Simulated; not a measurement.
# Stanene bilayer from above and from the side

Stanene bilayer; a = 4.467 Å in the plane. This is the relaxed structure, by PBEsol with D3(BJ) dispersion.

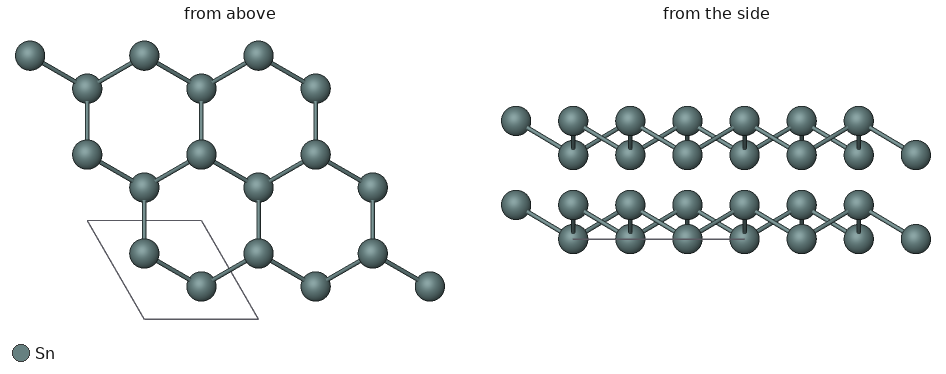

Two layers lie on one another. The gap between them, from the highest nuclei of one to the lowest of the next, measures 1.95 Å, and no bonds cross it. The closest atoms on its two sides are 3.23 Å apart. Around each Sn lie three Sn, 2.90 Å away.

Cost of the run (cell relaxation, PBEsol-D3(BJ), Sn, 4 atoms, k-mesh 12×12×1, cutoff 420 eV): 58 s of wall time on 4 threads of Intel Xeon Platinum 8488C (Sapphire Rapids), shared host.
